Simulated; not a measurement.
Geometry relaxation, with input and output: BF2

System: BF2, multiplicity 2.
Method: B3LYP/def2-SVP, UKS.

Figures and captions count atoms from 1; the log counts them from 0 in places.

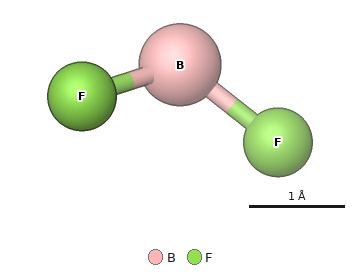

**Figure 1.** The input geometry (ball-and-stick view, seen at a tilt). Bond lengths as drawn: B–F 1.32 Å.

## Summary

| quantity | value |
| --- | --- |
| outcome | converged |
| total energy | −224.397216 hartree |
| basis functions | 42 |
| largest force | 0.007 eV/Å |
| ⟨S²⟩ | 0.751 |
| SCF solution under orbital rotations | stable |
| dipole moment | 0.22 D |
| hardware | 1 thread of AMD EPYC (Zen 3), 64 GiB of memory available, shared host |
| wall time | 3.9 s |
| peak memory | 0.12 GiB |

## Input
```yaml
crystal:
  periodic: [false, false, false]
  atoms:
    - {symbol: B, position_ang: [0.622000, -0.329200, -0.878400]}
    - {symbol: F, position_ang: [0.153600, -1.179500, -1.766600]}
    - {symbol: F, position_ang: [1.841700, 0.131700, -1.054100]}
basis:
  gaussian: {orbitals: def2-SVP}
magnetization: {spin_polarized: true, initial_magnetization: 1}
hamiltonian: {xc: {name: B3LYP}}
relax: {}
```

Launch command:
```bash
dft run run.yaml --threads 1 --pin off --max-ram 3480MiB --events-out events.jsonl --progress --plain --runs-dir runs
```

## Log
```
The last accepted step is kept in runs//last_step.txt (removed where the run ends without a failure and the disk answers)
Functional definition: B3LYP
  name "B3LYP"
  parameter a0 = 0.2
  parameter ax = 0.72
  parameter ac = 0.81
  exchange = (1 - a0 - ax)*slater_x + ax*b88_x + a0*exact_x
  correlation = (1 - ac)*vwn_rpa_c + ac*lyp_c
447 factors; integrals over basis functions are off by at most 2.3e-4 eV
mean field evaluation 1: about -6104.3840 eV, gradient 2.4e1 eV
mean field evaluation 2: about -6101.7825 eV, gradient 3.8e1 eV
mean field evaluation 4: about -6106.1056 eV, gradient 3.3e-1 eV
mean field evaluation 8: about -6106.1462 eV, gradient 1.7e-2 eV
mean field -6106.14615656 eV, -224.3967323590 hartree, gradient 4.7e-5 eV, S^2 0.751314; 0 other end points of the search recorded, 0 dependent functions left out
the calculation of the forces begins
reference -6106.14631131 eV, -224.3967380460 hartree; 12, 11 occupied and 30, 31 virtual orbitals, 447 factors
relax step   1: F+E_penalty+E_count = -6106.14615656 eV  Δ(F+E_penalty+E_count) = +0.000e0 eV  max|allowed force component| = 5.807e-1 eV/Å  Δτ_max = 0.0000 Å  (26 SCF iters, accepted)
these checks for a lower state are left out or cut short: starts, cluster_reference, orbital_swaps, neighbouring_geometries, increment
447 factors; integrals over basis functions are off by at most 2.2e-4 eV
mean field evaluation 16: about -6106.1115 eV, gradient 9.2e-1 eV
mean field -6106.15580649 eV, -224.3970869875 hartree, gradient 2.1e-5 eV, S^2 0.751307; 0 other end points of the search recorded, 0 dependent functions left out
the calculation of the forces begins
reference -6106.15596213 eV, -224.3970927070 hartree; 12, 11 occupied and 30, 31 virtual orbitals, 447 factors
relax step   2: F+E_penalty+E_count = -6106.15580649 eV  Δ(F+E_penalty+E_count) = -9.650e-3 eV  max|allowed force component| = 3.026e-1 eV/Å  Δτ_max = 0.0118 Å  (29 SCF iters, accepted)
these checks for a lower state are left out or cut short: starts, cluster_reference, orbital_swaps, neighbouring_geometries, increment
447 factors; integrals over basis functions are off by at most 2.2e-4 eV
mean field -6106.15915986 eV, -224.3972102215 hartree, gradient 2.2e-5 eV, S^2 0.751299; 0 other end points of the search recorded, 0 dependent functions left out
the calculation of the forces begins
reference -6106.15931631 eV, -224.3972159710 hartree; 12, 11 occupied and 30, 31 virtual orbitals, 447 factors
relax step   3: F+E_penalty+E_count = -6106.15915986 eV  Δ(F+E_penalty+E_count) = -3.353e-3 eV  max|allowed force component| = 6.196e-3 eV/Å  Δτ_max = 0.0123 Å  (29 SCF iters, accepted)
447 factors; integrals over basis functions are off by at most 2.2e-4 eV
mean field evaluation 32: about -6106.1194 eV, gradient 1.7e-1 eV
```

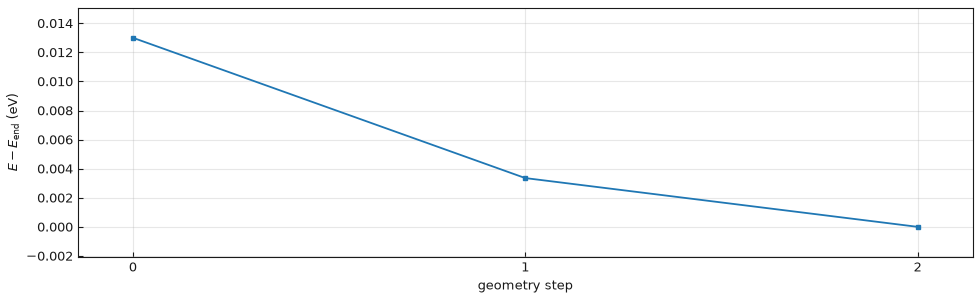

**Figure 2.** Progress of the relaxation, step by step (the first geometry is step 0 here and step 1 in the log).

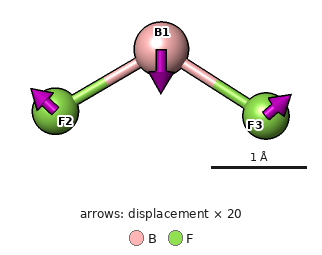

**Figure 3.** The starting structure with the displacements as pink arrows, magnified 20 times (ball-and-stick view, seen at a tilt). The two geometries are laid on each other by the best rigid fit. The atom that moves furthest after the best rigid fit is B1 (0.024 Å). Largest moves by element: B 0.024 Å, F 0.018 Å. Among the contacts that change: B1–F2 1.316 → 1.309 Å. Among the angles that change: F2–B1–F3 117.8° → 121.1°. Over 2 geometry steps the energy falls by 0.013 eV. Largest force component: 0.58 eV/Å at the start, 0.0062 eV/Å at the end. (Atoms are counted from 1 in the order of the input.)

```
mean field -6106.15915986 eV, -224.3972102215 hartree, gradient 2.2e-5 eV, S^2 0.751299; 1 other end points of the search recorded, 0 dependent functions left out
the calculation of the forces begins
reference -6106.15931631 eV, -224.3972159710 hartree; 12, 11 occupied and 30, 31 virtual orbitals, 447 factors
Total energy: -6106.15931631 eV, -224.3972159710 hartree
Atom 0 at     0.635322    -0.336150    -0.897329 Å, force     0.002668    -0.001032    -0.003280 eV/Å
Atom 1 at     0.136625    -1.184026    -1.761475 Å, force     0.003527     0.004219     0.003588 eV/Å
Atom 2 at     1.845353     0.143176    -1.040296 Å, force    -0.006196    -0.003187    -0.000308 eV/Å
Dipole moment:    -0.025261     0.013079     0.035753 e Å
```

## Trajectory as extended XYZ (Å, eV, eV/Å), 3 frames, from step=1 to step=3
```
3
Properties=species:S:1:pos:R:3:forces:R:3 step=1 energy=-6106.14616
B     0.6220   -0.3292   -0.8784    0.4060  -0.2145  -0.5807
F     0.1536   -1.1795   -1.7666   -0.1895   0.1186   0.2973
F     1.8417    0.1317   -1.0541   -0.2165   0.0959   0.2834
3
Properties=species:S:1:pos:R:3:forces:R:3 step=2 energy=-6106.15581
B     0.6285   -0.3326   -0.8877    0.2116  -0.1118  -0.3026
F     0.1450   -1.1819   -1.7642   -0.0847   0.0727   0.1608
F     1.8438    0.1375   -1.0472   -0.1268   0.0391   0.1418
3
Properties=species:S:1:pos:R:3:forces:R:3 step=3 energy=-6106.15916
B     0.6353   -0.3362   -0.8973    0.0027  -0.0010  -0.0033
F     0.1366   -1.1840   -1.7615    0.0035   0.0042   0.0036
F     1.8454    0.1432   -1.0403   -0.0062  -0.0032  -0.0003
```

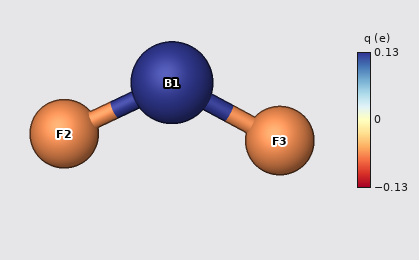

**Figure 4.** Mulliken charges, as the colour of each atom (ball-and-stick view, seen at a tilt; atoms are numbered from 1 in the order of the input). By element: B +0.13 and F −0.06 e.
